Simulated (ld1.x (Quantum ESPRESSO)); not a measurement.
# Pseudopotential generation for Ir: TM, LDA (PW92)

Do these settings give a usable potential? It is generated, then checked for transferability, scattering, ghosts and hardness.

Program: ld1.x (Quantum ESPRESSO) 7.5. Reference atom: LDA (PW92), scalar-relativistic, spherical and spin-unpolarised. All values are calculated.

## Step 1: The design

Typed settings, in words:

```
element                 : iridium (Ir, Z = 77)
type                    : norm-conserving Troullier–Martins (Kleinman–Bylander form)
frozen core             : [Xe] 4f14
valence charge          : 9
reference configuration : 5d7 6s2 6p0
partial waves           : 6s (bound): rc 2.30 bohr; 6p (bound, empty): rc 3.30 bohr; 5d (bound): rc 1.35 bohr
local potential         : the d channel
core correction         : not asked for
```

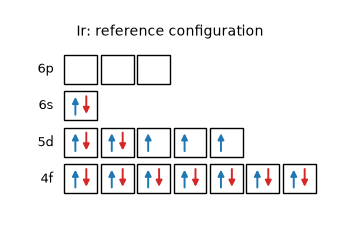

The outer shells as boxes. The arrows follow Hund's rule for the drawing; the calculation itself is spin-unpolarised.

An earlier all-electron run gives the scale for the radii.

All-electron outer shells of the reference configuration (LDA (PW92), scalar-relativistic, ld1.x):

```
shell  level (eV)  outermost node (bohr)  outermost maximum (bohr)
   4f      -62.54                      –                      0.39
   5p      -54.92                   0.54                      1.01
   5d       -7.36                   0.59                      1.31
   6s       -6.58                   1.17                      2.38
   6p       -1.35                   1.39                      3.43
```

## Step 2: Generating the potential

Input file Ir.in:

```
 &input
   title='Ir', zed=77., rel=1, dft='PW', iswitch=3,
   config='[Xe] 4f14 5d7 6s2 6p0',
   nld=3, rlderiv=3.60, eminld=-3.0, emaxld=5.0, deld=0.02
 /
 &inputp
   pseudotype=2, tm=.true., lloc=2,
   nlcc=.false.,
   file_pseudopw='Ir.UPF', file_wfcaegen='ae.wfc', file_wfcncgen='nc.wfc', file_beta='beta', file_chi='chi'
 /
3
6S  1  0   2.00   0.00  2.30  2.30  0.0
6P  2  1   0.00   0.00  3.30  3.30  0.0
5D  3  2   7.00   0.00  1.35  1.35  0.0
 &test
   configts(1)='5d7 6s2 6p0'
 /
```

On the command line:

```sh
$ ld1.x < Ir.in > Ir.out
```

Output in Ir.out (without the banner and most projector matrices):

```text
     Program LD1 v.7.5
     --------------------------- All-electron run ----------------------------

     Ir
     scalar relativistic calculation

     atomic number is 77.00
     dft =PW   lsd =0 sic =0 latt =0  beta=0.20 tr2=1.0E-14
     Exchange-correlation= PW
                           (   1   4   0   0   0   0   0)
     mesh =1277 r(mesh) = 100.10249 a.u. xmin = -7.00 dx = 0.01250
     1 Ry =  13.60569312 eV, c = 137.03599908

     n l     nl                  e(Ry)          e(Ha)          e(eV)
     1 0     1S 1( 2.00)     -5591.5124     -2795.7562    -76076.4021
     2 0     2S 1( 2.00)      -978.2355      -489.1177    -13309.5718
     2 1     2P 1( 6.00)      -850.1016      -425.0508    -11566.2216
     3 0     3S 1( 2.00)      -228.7718      -114.3859     -3112.5995
     3 1     3P 1( 6.00)      -191.3141       -95.6570     -2602.9609
     4 0     4S 1( 2.00)       -48.7543       -24.3771      -663.3359
     4 1     4P 1( 6.00)       -36.4659       -18.2330      -496.1443
     3 2     3D 1(10.00)      -150.0329       -75.0164     -2041.3010
     5 0     5S 1( 2.00)        -7.2248        -3.6124       -98.2977
     5 1     5P 1( 6.00)        -4.0369        -2.0184       -54.9245
     4 2     4D 1(10.00)       -21.3783       -10.6892      -290.8667
     4 3     4F 1(14.00)        -4.5965        -2.2983       -62.5389
     5 2     5D 1( 7.00)        -0.5406        -0.2703        -7.3556
     6 0     6S 1( 2.00)        -0.4839        -0.2420        -6.5842
     6 1     6P 1( 0.00)        -0.0989        -0.0495        -1.3462

     final scf error:  6.0E-15 reached in  28 iterations

     Etot =  -35634.989436 Ry,  -17817.494718 Ha, -484838.730706 eV

     Ekin =   39618.091542 Ry,   19809.045771 Ha,  539031.595643 eV
     Encl =  -88452.404794 Ry,  -44226.202397 Ha,-1203456.275621 eV
     Eh   =   13871.341209 Ry,    6935.670605 Ha,  188729.211698 eV
     Exc  =    -672.017393 Ry,    -336.008697 Ha,   -9143.262425 eV

     normalization and overlap integrals

     s(1S/1S) =  1.000000  <r> =   0.0174  <r2> =    0.0004  r(max) =   0.0108
     s(2S/2S) =  1.000000  <r> =   0.0736  <r2> =    0.0064  r(max) =   0.0620
     s(2P/2P) =  1.000000  <r> =   0.0663  <r2> =    0.0054  r(max) =   0.0514
     s(3S/3S) =  1.000000  <r> =   0.1906  <r2> =    0.0415  r(max) =   0.1749
     s(3P/3P) =  1.000000  <r> =   0.1914  <r2> =    0.0425  r(max) =   0.1749
     s(4S/4S) =  1.000000  <r> =   0.4236  <r2> =    0.2025  r(max) =   0.3990
     s(4P/4P) =  1.000000  <r> =   0.4508  <r2> =    0.2311  r(max) =   0.4195
     s(3D/3D) =  1.000000  <r> =   0.1733  <r2> =    0.0352  r(max) =   0.1414
     s(5S/5S) =  1.000000  <r> =   0.9766  <r2> =    1.0710  r(max) =   0.8880
     s(5P/5P) =  1.000000  <r> =   1.1329  <r2> =    1.4540  r(max) =   1.0062
     s(4D/4D) =  1.000000  <r> =   0.4787  <r2> =    0.2651  r(max) =   0.4247
     s(4F/4F) =  1.000000  <r> =   0.5352  <r2> =    0.3510  r(max) =   0.3940
     s(5D/5D) =  1.000000  <r> =   1.7208  <r2> =    3.5710  r(max) =   1.3083
     s(6S/6S) =  1.000000  <r> =   2.8821  <r2> =    9.5138  r(max) =   2.3838
     s(6P/6P) =  1.000000  <r> =   4.4705  <r2> =   23.6944  r(max) =   3.4253

     ------------------------ End of All-electron run ------------------------

     --------------------- Generating NC pseudopotential ---------------------

      Generating local pot.: lloc=2, matching radius rcloc =   1.3500

      Wfc   6S  rcut= 2.296  Using Troullier-Martins method

      Wfc   6P  rcut= 3.341  Using Troullier-Martins method

     ------------------- End of pseudopotential generation -------------------

     [... the all-electron block is printed once more ...]


     Computing logarithmic derivative in   3.57857
     Computing logarithmic derivative in   3.57857
     Computing the partial wave expansion
     R is outside the sphere for l=    0 j= 0.00
     R is outside the sphere for l=    1 j= 0.00
       no projector for channel:   2

     ---------------------- Testing the pseudopotential ----------------------

     Ir
     scalar relativistic calculation

     atomic number is 77.00   valence charge is  9.00
     dft =PW   lsd =0 sic =0 latt =0  beta=0.20 tr2=1.0E-14
     mesh =1277 r(mesh) = 100.10249 xmin = -7.00 dx = 0.01250

     n l     nl             e AE (Ry)        e PS (Ry)    De AE-PS (Ry)
     3 2     5D   1( 7.00)       -0.54062       -0.54061       -0.00002
     1 0     6S   1( 2.00)       -0.48393       -0.48393        0.00000
     2 1     6P   1( 0.00)       -0.09895       -0.09895        0.00000

     eps = 8.1E-16  iter =  7

     Etot =  -35634.989436 Ry,  -17817.494718 Ha, -484838.730706 eV
     Etotps =   -40.103272 Ry,     -20.051636 Ha,    -545.632815 eV

     Ekin =      30.786876 Ry,      15.393438 Ha,     418.876782 eV
     Encl =    -102.585905 Ry,     -51.292952 Ha,   -1395.752336 eV
     Ehrt =      37.464445 Ry,      18.732223 Ha,     509.729744 eV
     Ecxc =      -6.872372 Ry,      -3.436186 Ha,     -93.503391 eV
     Epseu=       1.103684 Ry,       0.551842 Ha,      15.016385 eV

     ---------------------- End of pseudopotential test ----------------------
```

Wall time 1.7 s (1 thread of Neoverse-V2, shared host). (Generation and the later configuration tests together.)

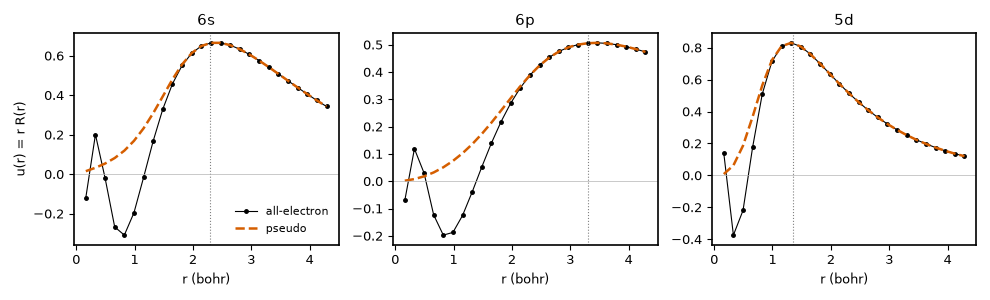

All-electron and pseudo partial waves (6s, 6p, 5d), with the matching radii dotted. The curves join 26 sampled radii, too few to resolve the innermost nodes.

## Step 3: Testing the new file in other configurations

Input file Ir.test.in:

```
 &input
   title='Ir', zed=77., rel=1, dft='PW', iswitch=2,
   config='[Xe] 4f14 5d7 6s2 6p0'
 /
 &test
   file_pseudo='Ir.UPF', nconf=10,
   configts(1)='5d7 6s2 6p0',
   configts(2)='5d7 6s1 6p0',
   configts(3)='5d7 6s0 6p0',
   configts(4)='5d6 6s0 6p0',
   configts(5)='5d6 6s2 6p1',
   configts(6)='5d6 6s2 6p0',
   configts(7)='5d7.5 6s1.5 6p0',
   configts(8)='5d7 6s1.5 6p0',
   configts(9)='5d7 6s2 6p0', lsdts(9)=1,
   configts(10)='5d7 6s1 6p0', lsdts(10)=1
 /
```

On the command line:

```sh
$ ld1.x < Ir.test.in > Ir.test.out
```

Ir.test.out, the pseudopotential blocks, each with the warnings that came before it:

```text
     ---------------------- Testing the pseudopotential ----------------------

     Ir
     scalar relativistic calculation

     atomic number is 77.00   valence charge is  9.00
     dft =PW   lsd =0 sic =0 latt =0  beta=0.20 tr2=1.0E-14
     mesh =1277 r(mesh) = 100.10249 xmin = -7.00 dx = 0.01250

     n l     nl             e AE (Ry)        e PS (Ry)    De AE-PS (Ry)
     3 2     5D   1( 7.00)       -0.54062       -0.54061       -0.00002
     1 0     6S   1( 2.00)       -0.48393       -0.48393        0.00000
     2 1     6P   1( 0.00)       -0.09895       -0.09895        0.00000

     eps = 3.3E-15  iter =  7

     Etot =  -35634.989436 Ry,  -17817.494718 Ha, -484838.730706 eV
     Etotps =   -40.103272 Ry,     -20.051636 Ha,    -545.632810 eV

     Ekin =      30.786876 Ry,      15.393438 Ha,     418.876787 eV
     Encl =    -102.585904 Ry,     -51.292952 Ha,   -1395.752332 eV
     Ehrt =      37.464445 Ry,      18.732222 Ha,     509.729741 eV
     Ecxc =      -6.872372 Ry,      -3.436186 Ha,     -93.503390 eV
     Epseu=       1.103684 Ry,       0.551842 Ha,      15.016385 eV

     ---------------------- End of pseudopotential test ----------------------

     Warning: n=2, l=1 expected 0 nodes, found 1
     ---------------------- Testing the pseudopotential ----------------------

     Ir
     [...]
     n l     nl             e AE (Ry)        e PS (Ry)    De AE-PS (Ry)
     3 2     5D   1( 7.00)       -1.14547       -1.14343       -0.00204
     1 0     6S   1( 1.00)       -1.02228       -1.02194       -0.00033
     2 1     6P   1( 0.00)       -0.54520       -0.61624        0.07104  !

     eps = 1.2E-15  iter = 12

     Etot =  -35634.241410 Ry,  -17817.120705 Ha, -484828.553300 eV
     Etotps =   -39.355093 Ry,     -19.677546 Ha,    -535.453317 eV
     dEtot_ae =       0.748026 Ry
     dEtot_ps =       0.748179 Ry,   Delta E=      -0.000153 Ry

     [...]
     ---------------------- End of pseudopotential test ----------------------

     ---------------------- Testing the pseudopotential ----------------------

     Ir
     [...]
     n l     nl             e AE (Ry)        e PS (Ry)    De AE-PS (Ry)
     3 2     5D   1( 7.00)       -1.81610       -1.81060       -0.00550  !
     1 0     6S   1( 0.00)       -1.60737       -1.60562       -0.00176
     2 1     6P   1( 0.00)       -1.04789       -1.30862        0.26073  !

     eps = 6.7E-16  iter =  7

     Etot =  -35632.930001 Ry,  -17816.465000 Ha, -484810.710660 eV
     Etotps =   -38.044163 Ry,     -19.022082 Ha,    -517.617209 eV
     dEtot_ae =       2.059435 Ry
     dEtot_ps =       2.059109 Ry,   Delta E=       0.000327 Ry

     [...]
     ---------------------- End of pseudopotential test ----------------------

     ---------------------- Testing the pseudopotential ----------------------

     Ir
     [...]
     n l     nl             e AE (Ry)        e PS (Ry)    De AE-PS (Ry)
     3 2     5D   1( 6.00)       -2.73352       -2.72982       -0.00370
     1 0     6S   1( 0.00)       -2.33800       -2.33115       -0.00685  !
     2 1     6P   1( 0.00)       -1.67657       -1.67657        0.00000

     eps = 1.7E-18  iter =  7

     Etot =  -35630.662972 Ry,  -17815.331486 Ha, -484779.866172 eV
     Etotps =   -35.781525 Ry,     -17.890763 Ha,    -486.832450 eV
     dEtot_ae =       4.326463 Ry
     dEtot_ps =       4.321747 Ry,   Delta E=       0.004717 Ry

     [...]
     ---------------------- End of pseudopotential test ----------------------

     BEWARE! Errors in PS-KS equations
     Warning: n=1, l=0 expected 0 nodes, found 2
     ---------------------- Testing the pseudopotential ----------------------

     Ir
     [...]
     n l     nl             e AE (Ry)        e PS (Ry)    De AE-PS (Ry)
     3 2     5D   1( 6.00)       -0.80779       -1.30875        0.50096  !
     1 0     6S   1( 2.00)       -0.63456       -1.09655        0.46199  !
     2 1     6P   1( 1.00)       -0.18911       -0.18911        0.00000

     eps = 5.7E-15  iter = 21

     Etot =  -35634.460821 Ry,  -17817.230410 Ha, -484831.538532 eV
     Etotps =   -39.378343 Ry,     -19.689172 Ha,    -535.769652 eV
     dEtot_ae =       0.528615 Ry
     dEtot_ps =       0.724929 Ry,   Delta E=      -0.196314 Ry

     [...]
     ---------------------- End of pseudopotential test ----------------------

     ---------------------- Testing the pseudopotential ----------------------

     Ir
     [...]
     n l     nl             e AE (Ry)        e PS (Ry)    De AE-PS (Ry)
     3 2     5D   1( 6.00)       -1.30513       -1.30875        0.00362
     1 0     6S   1( 2.00)       -1.09841       -1.09655       -0.00187
     2 1     6P   1( 0.00)       -0.59116       -0.59116        0.00000

     eps = 4.4E-15  iter =  7

     Etot =  -35634.077034 Ry,  -17817.038517 Ha, -484826.316852 eV
     Etotps =   -39.189233 Ry,     -19.594617 Ha,    -533.196679 eV
     dEtot_ae =       0.912401 Ry
     dEtot_ps =       0.914039 Ry,   Delta E=      -0.001637 Ry

     [...]
     ---------------------- End of pseudopotential test ----------------------

     ---------------------- Testing the pseudopotential ----------------------

     Ir
     [...]
     n l     nl             e AE (Ry)        e PS (Ry)    De AE-PS (Ry)
     3 2     5D   1( 7.50)       -0.47575       -0.47428       -0.00147
     1 0     6S   1( 1.50)       -0.45572       -0.45654        0.00082
     2 1     6P   1( 0.00)       -0.08716       -0.08772        0.00056

     eps = 1.7E-15  iter = 12

     Etot =  -35635.008624 Ry,  -17817.504312 Ha, -484838.991780 eV
     Etotps =   -40.121734 Ry,     -20.060867 Ha,    -545.883995 eV
     dEtot_ae =      -0.019189 Ry
     dEtot_ps =      -0.018462 Ry,   Delta E=      -0.000727 Ry

     [...]
     ---------------------- End of pseudopotential test ----------------------

     ---------------------- Testing the pseudopotential ----------------------

     Ir
     [...]
     n l     nl             e AE (Ry)        e PS (Ry)    De AE-PS (Ry)
     3 2     5D   1( 7.00)       -0.83358       -0.83270       -0.00088
     1 0     6S   1( 1.50)       -0.74588       -0.74581       -0.00008
     2 1     6P   1( 0.00)       -0.31232       -0.31231       -0.00001

     eps = 6.4E-15  iter = 12

     Etot =  -35634.682758 Ry,  -17817.341379 Ha, -484834.558134 eV
     Etotps =   -39.796498 Ry,     -19.898249 Ha,    -541.458943 eV
     dEtot_ae =       0.306678 Ry
     dEtot_ps =       0.306774 Ry,   Delta E=      -0.000095 Ry

     [...]
     ---------------------- End of pseudopotential test ----------------------

     ---------------------- Testing the pseudopotential ----------------------

     Ir
     [...]
     n l     nl             e AE (Ry)        e PS (Ry)    De AE-PS (Ry)
     3 2     5D   1( 5.00)       -0.59224       -0.62889        0.03665  !
     1 0     6S   1( 1.00)       -0.51131       -0.51747        0.00616  !
     2 1     6P   1( 0.00)       -0.10905       -0.10989        0.00084
     3 2     5D   2( 2.00)       -0.47341       -0.41496       -0.05845  !
     1 0     6S   2( 1.00)       -0.45033       -0.44360       -0.00673  !
     2 1     6P   2( 0.00)       -0.08802       -0.08825        0.00023

     eps = 8.0E-15  iter = 15

     Etot =  -35635.078269 Ry,  -17817.539134 Ha, -484839.939341 eV
     Etotps =   -40.262509 Ry,     -20.131255 Ha,    -547.799343 eV
     dEtot_ae =      -0.088833 Ry
     dEtot_ps =      -0.159237 Ry,   Delta E=       0.070404 Ry

     [...]
     ---------------------- End of pseudopotential test ----------------------

     ---------------------- Testing the pseudopotential ----------------------

     Ir
     [...]
     n l     nl             e AE (Ry)        e PS (Ry)    De AE-PS (Ry)
     3 2     5D   1( 5.00)       -1.20432       -1.23638        0.03206  !
     1 0     6S   1( 1.00)       -1.07027       -1.07523        0.00497
     2 1     6P   1( 0.00)       -0.57614       -0.72457        0.14843  !
     3 2     5D   2( 2.00)       -1.05504       -0.98416       -0.07087  !
     1 0     6S   2( 0.00)       -0.94590       -0.93198       -0.01393  !
     2 1     6P   2( 0.00)       -0.49418       -0.49098       -0.00320

     eps = 3.8E-15  iter = 16

     Etot =  -35634.382987 Ry,  -17817.191494 Ha, -484830.479550 eV
     Etotps =   -39.576989 Ry,     -19.788495 Ha,    -538.472373 eV
     dEtot_ae =       0.606449 Ry
     dEtot_ps =       0.526282 Ry,   Delta E=       0.080166 Ry

     [...]
     ---------------------- End of pseudopotential test ----------------------
```

1 test gave no usable energy difference (5d6 6s2 6p1).

Energies count from the reference configuration 5d7 6s2 6p0; the error is all-electron less pseudo. Spin-polarised rows fill open shells by Hund's rule and count from the unpolarised reference. A star marks tests that logged a warning.

| valence configuration | charge | ΔE all-electron (eV) | error AE − PS (meV) |
| --- | --- | --- | --- |
| 5d7 6s1 6p0 * | +1 | 10.177 | -2.1 |
| 5d7 6s0 6p0 | +2 | 28.020 | +4.4 |
| 5d6 6s0 6p0 | +3 | 58.865 | +64 |
| 5d6 6s2 6p0 | +1 | 12.414 | -22 |
| 5d7.5 6s1.5 6p0 | 0 | -0.261 | -9.9 |
| 5d7 6s1.5 6p0 | +0.5 | 4.173 | -1.3 |
| 5d7 6s2 6p0 (spin-polarised) | 0 | -1.209 | +958 |
| 5d7 6s1 6p0 (spin-polarised) | +1 | 8.251 | +1091 |

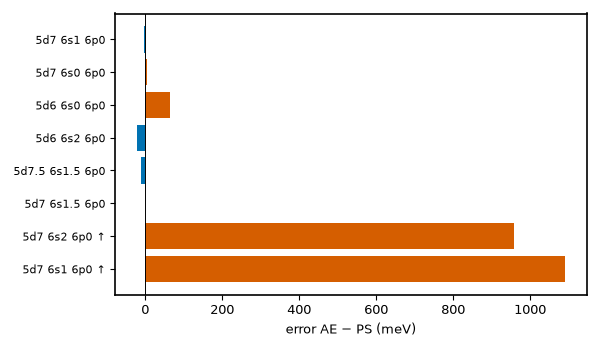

Error of the potential in each test configuration; ↑ marks spin-polarised tests.

## Step 4: Does it scatter like the atom?

Taken from the files of the generation run. The phase is arctan(r·u′/u) with u = r·R, unwrapped, with energies in Ry. A pole is an energy at which the radial function vanishes at the test radius. The pseudo phase is shifted by a multiple of π to meet the all-electron one at the reference energy. Levels narrower than the energy grid can be missing from the poles. The last column is the largest difference on the grid between −1 and +1 Ry.

| channel | radius (bohr) | reference (Ry) | poles AE | poles PS | window around the reference with phases within 0.05 rad (Ry) | largest difference near zero (rad) |
| --- | --- | --- | --- | --- | --- | --- |
| s | 3.58 | -0.48 | 0.01, 4.25 | 0.01, 3.82 | below 1.4 | 0.006 |
| p | 3.58 | -0.10 | 0.96 | -0.61, 0.98 | above -0.6 | 3.129 |
| d | 3.58 | -0.54 | -0.46, 2.64 | -0.46, 2.63 | below 4.6 | 0.003 |

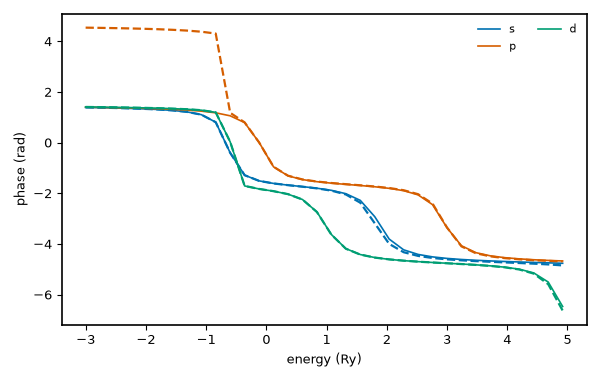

Phases by channel: all-electron solid, pseudo dashed.

## Step 5: Cutoff and ghost test in a Bessel basis

A separate test, outside the generator: the pseudo-atom's Hamiltonian at the reference potential is diagonalised in spherical Bessel functions j_l(qr) that vanish at 20 bohr, with q² up to the cutoff.

All-electron valence levels (Ry): 6s -0.4839, 6p -0.0989, 5d -0.5406. The lowest levels of each channel (Ry) by cutoff; the last column sums, over occupied levels, occupation times the distance from the level at 400 Ry. A positive value at high cutoff is not a bound level.

| cutoff (Ry) | s #1 | s #2 | p #1 | p #2 | d #1 | f #1 | Σ f·Δε (mRy) |
| --- | --- | --- | --- | --- | --- | --- | --- |
| 8 | -1.3955 | -0.4767 | -0.0988 | 0.0528 | -0.0447 | 0.1149 | 3485.8 |
| 12 | -2.8702 | -0.4795 | -0.0990 | 0.0528 | -0.2268 | 0.1149 | 2205.5 |
| 18 | -3.6887 | -0.4832 | -0.3187 | -0.0989 | -0.4280 | 0.1149 | 789.8 |
| 21 | -3.7885 | -0.4837 | -0.4688 | -0.0989 | -0.4769 | 0.1149 | 446.6 |
| 30 | -3.8397 | -0.4838 | -0.6103 | -0.0989 | -0.5312 | 0.1149 | 65.8 |
| 40 | -3.8417 | -0.4839 | -0.6186 | -0.0989 | -0.5398 | 0.1149 | 5.9 |
| 50 | -3.8448 | -0.4839 | -0.6192 | -0.0989 | -0.5399 | 0.1149 | 5.0 |
| 55 | -3.8454 | -0.4839 | -0.6198 | -0.0989 | -0.5400 | 0.1149 | 4.0 |
| 70 | -3.8460 | -0.4839 | -0.6211 | -0.0989 | -0.5405 | 0.1149 | 0.8 |
| 90 | -3.8460 | -0.4839 | -0.6213 | -0.0989 | -0.5406 | 0.1149 | 0.1 |
| 400 | -3.8461 | -0.4839 | -0.6213 | -0.0989 | -0.5406 | 0.1149 | 0.0 |

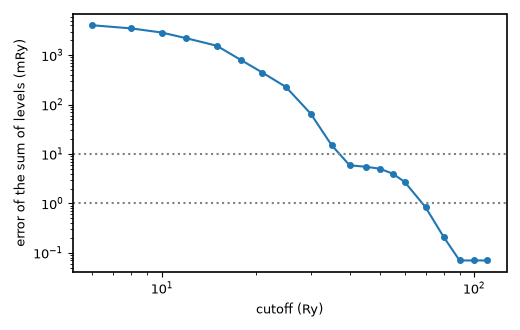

Occupation-weighted error of the valence levels against the cutoff; the dotted lines mark 10 and 1 mRy.

The sum stays within 10 mRy from 40 Ry and within 1 mRy from 70 Ry. The sum leaves out empty levels, which can need more. Ghost test: ghost states, bound below the all-electron valence or empty levels of the same l: s at -52.3 eV, p at -8.5 eV.

## Step 6: Outcome

| quantity | value |
| --- | --- |
| cutoffs for 10 and 1 mRy, occupied levels | 40 Ry and 70 Ry |
| bound ghosts | s at -52.33 eV, p at -8.45 eV |
| largest test error (AE − PS), unpolarised tests | +64 meV, for 5d6 6s0 6p0 (1 test unsolved) |
| largest phase difference near zero energy, channels read | 3.129 rad |

In words: It has a bound ghost (s, p), a state that the atom doesn't have, and that rules the file out. By total energies transferability is fair where solved: the largest error is 64 meV on 58.9 eV, for 5d6 6s0 6p0. That test lies far up in energy; among those under 40 eV, nearer to bonding, the largest error is 22 meV. The spin-polarised tests miss by far more, up to 1091 meV (5d7 6s1 6p0). Of the tests 1 gave no usable energy difference, which is a warning in itself. By its cutoff, 40 Ry for the looser tolerance, it is of middling hardness. The slowest occupied level is 5d: taken alone it needs 40 Ry to come within 1 mRy, against 18 Ry for 6s. Of the channels read, p scatters worst near zero energy, by up to 3.13 rad. A step near π is an extra or missing state, not a misfit of shape. The pseudo curves have a pole with no partner nearby in the atom's: p at -0.61 Ry.
